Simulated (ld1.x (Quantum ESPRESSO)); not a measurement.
# Pseudopotential generation for Ta: PAW, LDA (PW92)

Task: generate the file, and judge it by its errors in other configurations, its logarithmic derivatives, its ghosts and its cutoff.

Method: ld1.x (Quantum ESPRESSO) 7.5, LDA (PW92), scalar-relativistic.

## (1) The atom and the settings

Typed settings, in words:

- element: tantalum (Ta, Z = 73)
- type: PAW
- frozen core: [Xe] 4f14
- valence charge: 5
- reference configuration: 5d3 6s2 6p0
- partial waves: 6s (bound): rcut 2.40, rcutus 2.80 bohr; 6s channel at 1.65 Ry: rcut 2.40, rcutus 2.80 bohr; 6p (bound, empty): rcut 2.20, rcutus 2.95 bohr; 6p channel at 1.1 Ry: rcut 2.20, rcutus 2.95 bohr; 5d (bound): rcut 2.05, rcutus 2.70 bohr; 5d channel at 3.65 Ry: rcut 2.05, rcutus 2.70 bohr; 5f channel at 0.05 Ry: rcut 2.85, rcutus 3.30 bohr
- local potential: all-electron potential smoothed inside 2.24 bohr (lloc = -1)
- core correction: Bessel-smoothed model core inside 1.20 bohr
- augmentation charge: BG, radius 2.25 bohr

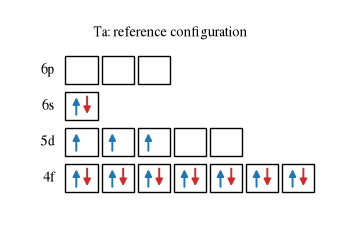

The outer shells as boxes. The arrows follow Hund's rule for the drawing; the calculation itself is spin-unpolarised.

The nodes and maxima of the atom's own shells, from an earlier all-electron run, set the scale for the radii.

All-electron outer shells of the reference configuration (LDA (PW92), scalar-relativistic, ld1.x):

```json
{"shell": "5p", "level (eV)": "-39.56", "outermost node (bohr)": "0.58", "outermost maximum (bohr)": "1.13"}
{"shell": "4f", "level (eV)": "-24.93", "outermost node (bohr)": "–", "outermost maximum (bohr)": "0.44"}
{"shell": "6s", "level (eV)": "-5.61", "outermost node (bohr)": "1.32", "outermost maximum (bohr)": "2.74"}
{"shell": "5d", "level (eV)": "-3.78", "outermost node (bohr)": "0.65", "outermost maximum (bohr)": "1.58"}
{"shell": "6p", "level (eV)": "-1.48", "outermost node (bohr)": "1.59", "outermost maximum (bohr)": "3.89"}
```

## (2) Generating the potential

The input, Ta.in:

```
 &input
   title='Ta', zed=73., rel=1, dft='PW', iswitch=3,
   config='[Xe] 4f14 5d3 5f-2 6s2 6p0',
   nld=4, rlderiv=3.60, eminld=-2.0, emaxld=5.0, deld=0.02
 /
 &inputp
   pseudotype=3, lpaw=.true., tm=.true., lloc=-1, rcloc=2.24,
   nlcc=.true., new_core_ps=.true., rcore=1.20,
   which_augfun='BG', rmatch_augfun=2.25,
   file_pseudopw='Ta.UPF', file_wfcaegen='ae.wfc', file_wfcncgen='nc.wfc', file_beta='beta', file_chi='chi', file_wfcusgen='us.wfc'
 /
7
6S  1  0   2.00   0.00  2.40  2.80  0.0
6S  1  0   0.00   1.65  2.40  2.80  0.0
6P  2  1   0.00   0.00  2.20  2.95  0.0
6P  2  1   0.00   1.10  2.20  2.95  0.0
5D  3  2   3.00   0.00  2.05  2.70  0.0
5D  3  2   0.00   3.65  2.05  2.70  0.0
5F  4  3  -2.00   0.05  2.85  3.30  0.0
 &test
   configts(1)='5d3 6s2 6p0'
 /
```

Run with:

```console
$ ld1.x < Ta.in > Ta.out
```

Output in Ta.out (without the banner and most projector matrices):

```text
     Program LD1 v.7.5

     !!!!!!!!!!!!!!!!!!! WARNING !!!!!!!!!!!!!!!!!!!!!!!
     Message from routine ld1_readin:
     US requires at least two energies per channel 5F
     !!!!!!!!!!!!!!!!!!!!!!!!!!!!!!!!!!!!!!!!!!!!!!!!!!!
     --------------------------- All-electron run ----------------------------

     Ta
     scalar relativistic calculation

     atomic number is 73.00
     dft =PW   lsd =0 sic =0 latt =0  beta=0.20 tr2=1.0E-14
     Exchange-correlation= PW
                           (   1   4   0   0   0   0   0)
     mesh =1273 r(mesh) = 100.43799 a.u. xmin = -7.00 dx = 0.01250
     1 Ry =  13.60569312 eV, c = 137.03599908

     n l     nl                  e(Ry)          e(Ha)          e(eV)
     1 0     1S 1( 2.00)     -4947.5398     -2473.7699    -67314.7087
     2 0     2S 1( 2.00)      -850.1241      -425.0620    -11566.5271
     2 1     2P 1( 6.00)      -745.2653      -372.6327    -10139.8511
     3 0     3S 1( 2.00)      -194.7097       -97.3548     -2649.1598
     3 1     3P 1( 6.00)      -163.5274       -81.7637     -2224.9032
     4 0     4S 1( 2.00)       -39.6482       -19.8241      -539.4406
     4 1     4P 1( 6.00)       -29.4148       -14.7074      -400.2083
     3 2     3D 1(10.00)      -127.0837       -63.5419     -1729.0623
     5 0     5S 1( 2.00)        -5.3797        -2.6898       -73.1939
     5 1     5P 1( 6.00)        -2.9078        -1.4539       -39.5624
     4 2     4D 1(10.00)       -16.3167        -8.1584      -222.0007
     4 3     4F 1(14.00)        -1.8323        -0.9161       -24.9291
     5 2     5D 1( 3.00)        -0.2780        -0.1390        -3.7826
     6 0     6S 1( 2.00)        -0.4125        -0.2063        -5.6128
     6 1     6P 1( 0.00)        -0.1086        -0.0543        -1.4776

     final scf error:  5.7E-15 reached in  28 iterations

     Etot =  -31190.686556 Ry,  -15595.343278 Ha, -424370.909575 eV

     Ekin =   34267.194789 Ry,   17133.597395 Ha,  466228.936487 eV
     Encl =  -77054.235845 Ry,  -38527.117922 Ha,-1048376.286730 eV
     Eh   =   12208.120285 Ry,    6104.060143 Ha,  166099.938211 eV
     Exc  =    -611.765786 Ry,    -305.882893 Ha,   -8323.497542 eV

     normalization and overlap integrals

     s(1S/1S) =  1.000000  <r> =   0.0187  <r2> =    0.0005  r(max) =   0.0116
     s(2S/2S) =  1.000000  <r> =   0.0790  <r2> =    0.0074  r(max) =   0.0670
     s(2P/2P) =  1.000000  <r> =   0.0706  <r2> =    0.0061  r(max) =   0.0549
     s(3S/3S) =  1.000000  <r> =   0.2050  <r2> =    0.0480  r(max) =   0.1891
     s(3P/3P) =  1.000000  <r> =   0.2050  <r2> =    0.0487  r(max) =   0.1868
     s(4S/4S) =  1.000000  <r> =   0.4590  <r2> =    0.2379  r(max) =   0.4315
     s(4P/4P) =  1.000000  <r> =   0.4880  <r2> =    0.2710  r(max) =   0.4480
     s(3D/3D) =  1.000000  <r> =   0.1857  <r2> =    0.0404  r(max) =   0.1510
     s(5S/5S) =  1.000000  <r> =   1.0994  <r2> =    1.3599  r(max) =   0.9847
     s(5P/5P) =  1.000000  <r> =   1.2942  <r2> =    1.9043  r(max) =   1.1298
     s(4D/4D) =  1.000000  <r> =   0.5233  <r2> =    0.3177  r(max) =   0.4593
     s(4F/4F) =  1.000000  <r> =   0.6394  <r2> =    0.5211  r(max) =   0.4424
     s(5D/5D) =  1.000000  <r> =   2.2470  <r2> =    6.2421  r(max) =   1.5833
     s(6S/6S) =  1.000000  <r> =   3.2789  <r2> =   12.2730  r(max) =   2.7443
     s(6P/6P) =  1.000000  <r> =   4.8466  <r2> =   27.4024  r(max) =   3.8944

     ------------------------ End of All-electron run ------------------------

     --------------------- Generating PAW atomic setup --------------------

      Generating local potential from pseudized AE potential:
      Matching radius rcloc =   2.2400

      Local pseudo, rcloc= 2.247 Estimated cut-off energy=     4.93 Ry

      Computing core charge for nlcc:

       r > 1.20 : true rho core
      Core charge pseudized with two Bessel functions
      Integrated core pseudo-charge :  20.02
      Wfc-us  6S rcutus= 2.814  Estimated cut-off energy=     5.66 Ry
      Wfc-us  6S rcutus= 2.814  Estimated cut-off energy=     9.92 Ry
      Wfc-us  6P rcutus= 2.958  Estimated cut-off energy=     8.07 Ry
      Wfc-us  6P rcutus= 2.958  Estimated cut-off energy=     9.83 Ry
      Wfc-us  5D rcutus= 2.677  Estimated cut-off energy=    16.17 Ry
      Wfc-us  5D rcutus= 2.677  Estimated cut-off energy=    16.52 Ry
      Wfc-us  5F rcutus= 3.269  Estimated cut-off energy=    13.09 Ry

     Required augmentation: BG   radius:    2.250000
     Message from routine us2paw:
     WARNING: using Bloechl style augmentation functions is not a good idea, as analytical overlap are not implemented in pwscf: use BESSEL or GAUSS instead.
     Message from routine us2paw:
     WARNING: using Bloechl style augmentation functions is not a good idea, as analytical overlap are not implemented in pwscf: use BESSEL or GAUSS instead.
     Message from routine us2paw:
     WARNING: using Bloechl style augmentation functions is not a good idea, as analytical overlap are not implemented in pwscf: use BESSEL or GAUSS instead.
     Message from routine us2paw:
     WARNING: using Bloechl style augmentation functions is not a good idea, as analytical overlap are not implemented in pwscf: use BESSEL or GAUSS instead.
     [... 1 repeated line left out ...]
     WARNING: using Bloechl style augmentation functions is not a good idea, as analytical overlap are not implemented in pwscf: use BESSEL or GAUSS instead.
     [... 1 repeated line left out ...]
     WARNING: using Bloechl style augmentation functions is not a good idea, as analytical overlap are not implemented in pwscf: use BESSEL or GAUSS instead.
     [... 1 repeated line left out ...]
     WARNING: using Bloechl style augmentation functions is not a good idea, as analytical overlap are not implemented in pwscf: use BESSEL or GAUSS instead.
     [... 1 repeated line left out ...]
     WARNING: using Bloechl style augmentation functions is not a good idea, as analytical overlap are not implemented in pwscf: use BESSEL or GAUSS instead.
     [... 1 repeated line left out ...]
     WARNING: using Bloechl style augmentation functions is not a good idea, as analytical overlap are not implemented in pwscf: use BESSEL or GAUSS instead.
     [... 1 repeated line left out ...]
     WARNING: using Bloechl style augmentation functions is not a good idea, as analytical overlap are not implemented in pwscf: use BESSEL or GAUSS instead.
     [... 1 repeated line left out ...]
     WARNING: using Bloechl style augmentation functions is not a good idea, as analytical overlap are not implemented in pwscf: use BESSEL or GAUSS instead.
     [... 1 repeated line left out ...]
     WARNING: using Bloechl style augmentation functions is not a good idea, as analytical overlap are not implemented in pwscf: use BESSEL or GAUSS instead.
     [... 1 repeated line left out ...]
     WARNING: using Bloechl style augmentation functions is not a good idea, as analytical overlap are not implemented in pwscf: use BESSEL or GAUSS instead.
     [... 1 repeated line left out ...]
     WARNING: using Bloechl style augmentation functions is not a good idea, as analytical overlap are not implemented in pwscf: use BESSEL or GAUSS instead.
     [... 1 repeated line left out ...]
     WARNING: using Bloechl style augmentation functions is not a good idea, as analytical overlap are not implemented in pwscf: use BESSEL or GAUSS instead.
     [... 1 repeated line left out ...]
     WARNING: using Bloechl style augmentation functions is not a good idea, as analytical overlap are not implemented in pwscf: use BESSEL or GAUSS instead.
     [... 1 repeated line left out ...]
     WARNING: using Bloechl style augmentation functions is not a good idea, as analytical overlap are not implemented in pwscf: use BESSEL or GAUSS instead.
     [... 1 repeated line left out ...]
     WARNING: using Bloechl style augmentation functions is not a good idea, as analytical overlap are not implemented in pwscf: use BESSEL or GAUSS instead.
     [... 1 repeated line left out ...]
     WARNING: using Bloechl style augmentation functions is not a good idea, as analytical overlap are not implemented in pwscf: use BESSEL or GAUSS instead.
     [... 1 repeated line left out ...]
     WARNING: using Bloechl style augmentation functions is not a good idea, as analytical overlap are not implemented in pwscf: use BESSEL or GAUSS instead.
     [... 1 repeated line left out ...]
     WARNING: using Bloechl style augmentation functions is not a good idea, as analytical overlap are not implemented in pwscf: use BESSEL or GAUSS instead.
     [... 1 repeated line left out ...]
     WARNING: using Bloechl style augmentation functions is not a good idea, as analytical overlap are not implemented in pwscf: use BESSEL or GAUSS instead.
     [... 1 repeated line left out ...]
     WARNING: using Bloechl style augmentation functions is not a good idea, as analytical overlap are not implemented in pwscf: use BESSEL or GAUSS instead.
     [... 1 repeated line left out ...]
     WARNING: using Bloechl style augmentation functions is not a good idea, as analytical overlap are not implemented in pwscf: use BESSEL or GAUSS instead.
     [... 1 repeated line left out ...]
     WARNING: using Bloechl style augmentation functions is not a good idea, as analytical overlap are not implemented in pwscf: use BESSEL or GAUSS instead.
     [... 1 repeated line left out ...]
     WARNING: using Bloechl style augmentation functions is not a good idea, as analytical overlap are not implemented in pwscf: use BESSEL or GAUSS instead.
     [... 1 repeated line left out ...]
     WARNING: using Bloechl style augmentation functions is not a good idea, as analytical overlap are not implemented in pwscf: use BESSEL or GAUSS instead.
     [... 1 repeated line left out ...]
     WARNING: using Bloechl style augmentation functions is not a good idea, as analytical overlap are not implemented in pwscf: use BESSEL or GAUSS instead.
     [... 1 repeated line left out ...]
     WARNING: using Bloechl style augmentation functions is not a good idea, as analytical overlap are not implemented in pwscf: use BESSEL or GAUSS instead.
     Gaussians generated with zeta:     6.530864

     Estimated PAW energy = -617.012215 Ryd

     The PAW screened D coefficients
     0.86362     0.97615     0.00000     0.00000     0.00000     0.00000
     0.00000
     0.97615     1.15682     0.00000     0.00000     0.00000     0.00000
     0.00000
     0.00000     0.00000     0.11348     0.21045     0.00000     0.00000
     0.00000
     0.00000     0.00000     0.21045     0.38724     0.00000     0.00000
     0.00000
     0.00000     0.00000     0.00000     0.00000    -0.31240     0.04474
     0.00000
     0.00000     0.00000     0.00000     0.00000     0.04474     0.52777
     0.00000
     0.00000     0.00000     0.00000     0.00000     0.00000     0.00000
     0.00284

     The PAW descreened D coefficients (US)
     0.10753     0.11198     0.00000     0.00000     0.00000     0.00000
     0.00000
     0.11198     0.17880     0.00000     0.00000     0.00000     0.00000
     0.00000
     0.00000     0.00000     0.16771     0.21138     0.00000     0.00000
     0.00000
     0.00000     0.00000     0.21138     0.25403     0.00000     0.00000
     0.00000
     0.00000     0.00000     0.00000     0.00000     1.33848     1.68037
     0.00000
     0.00000     0.00000     0.00000     0.00000     1.68037     1.38527
     0.00000
     0.00000     0.00000     0.00000     0.00000     0.00000     0.00000
     0.00914

     ------------------- End of pseudopotential generation -------------------

     [... the all-electron block is printed once more ...]


     Computing logarithmic derivative in   3.59057
     Computing logarithmic derivative in   3.59057
     Computing the partial wave expansion
     R is outside the sphere for l=    0 j= 0.00
     R is outside the sphere for l=    0 j= 0.00
     R is outside the sphere for l=    1 j= 0.00
     R is outside the sphere for l=    1 j= 0.00
     R is outside the sphere for l=    2 j= 0.00
     R is outside the sphere for l=    2 j= 0.00
     R is outside the sphere for l=    3 j= 0.00

     ---------------------- Testing the pseudopotential ----------------------

     Ta
     scalar relativistic calculation

     atomic number is 73.00   valence charge is  5.00
     dft = SLA  PW   NOGX NOGC   lsd =0 sic =0 latt =0  beta=0.20 tr2=1.0E-14
     mesh =1273 r(mesh) = 100.43799 xmin = -7.00 dx = 0.01250

     n l     nl             e AE (Ry)        e PS (Ry)    De AE-PS (Ry)
     3 2     5D   1( 3.00)       -0.27802       -0.27802        0.00000
     1 0     6S   1( 2.00)       -0.41253       -0.41253        0.00000
     2 1     6P   1( 0.00)       -0.10860       -0.10860        0.00000

     eps = 3.4E-15  iter =  3

     Etot =  -31190.686556 Ry,  -15595.343278 Ha, -424370.909575 eV
     Etotps =  -617.012218 Ry,    -308.506109 Ha,   -8394.878893 eV

     Ekin =      30.342742 Ry,      15.171371 Ha,     412.834031 eV
     Encl =     -44.155289 Ry,     -22.077645 Ha,    -600.763313 eV
     Ehrt =       8.566114 Ry,       4.283057 Ha,     116.547912 eV
     Ecxc =    -611.765784 Ry,    -305.882892 Ha,   -8323.497523 eV
     (Ecc =     -38.678717 Ry,     -19.339358 Ha,    -526.250751 eV)

     ---------------------- End of pseudopotential test ----------------------
```

Wall time 2.3 s (1 thread of Neoverse-V1, shared host). This counts the later configuration tests of the new file too.

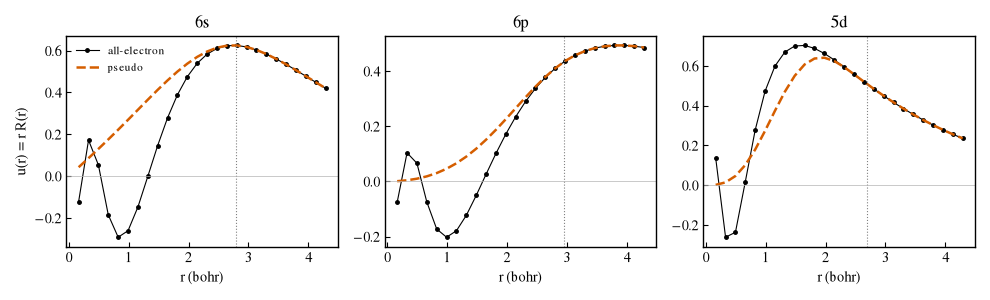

All-electron and pseudo partial waves (6s, 6p, 5d), with the matching radii dotted. The curves join 26 sampled radii, too few to resolve the innermost nodes.

(Part 1 of 2 ends here.)
